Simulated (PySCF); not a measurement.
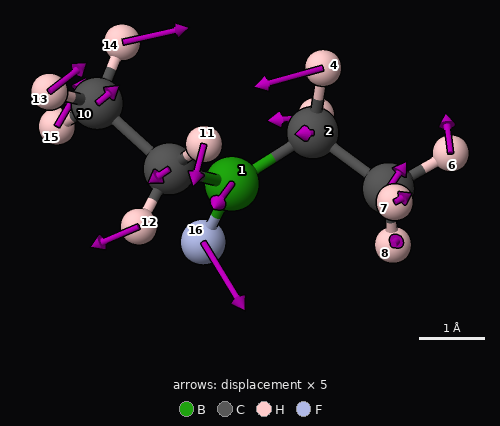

A relaxation of C4H10BF. The starting structure is drawn; purple arrows show the displacements, magnified 5 times. The two geometries are superimposed by the best rigid fit.

The picture is a ball-and-stick view, seen at a tilt.

The start comes from GFN2-xTB. Its atoms were then displaced at random by about 0.03 Å.

Level of theory: PBE0-D3(BJ)/def2-SVP geometry optimisation, gas phase (PySCF 2.14.0, density-fitted response routines). 

What happened in the run?

After 22 geometry steps the energy has fallen by 0.865 eV. The largest move after the best rigid fit is that of the F atom, 0.27 Å. By element the largest moves are F 0.27 Å, H 0.23 Å, B 0.18 Å, C 0.11 Å. Near-neighbour distances that change, for instance: B–C 1.703 → 1.570 Å, B–F 1.258 → 1.339 Å, C–H 1.036 → 1.101 Å, B–C 1.510 → 1.572 Å. Bond angles that change, for instance: C–B–F 124.9° → 116.5°, B–C–H 119.4° → 111.2°, C–B–F 112.3° → 117.9°.

Timing: the PBE0-D3(BJ)/def2-SVP geometry optimisation behind this (16 atoms in its input) took 3.6 min on one thread of Arm Neoverse N1, with a peak memory of 0.54 GiB. The host was shared, so the time is rough.
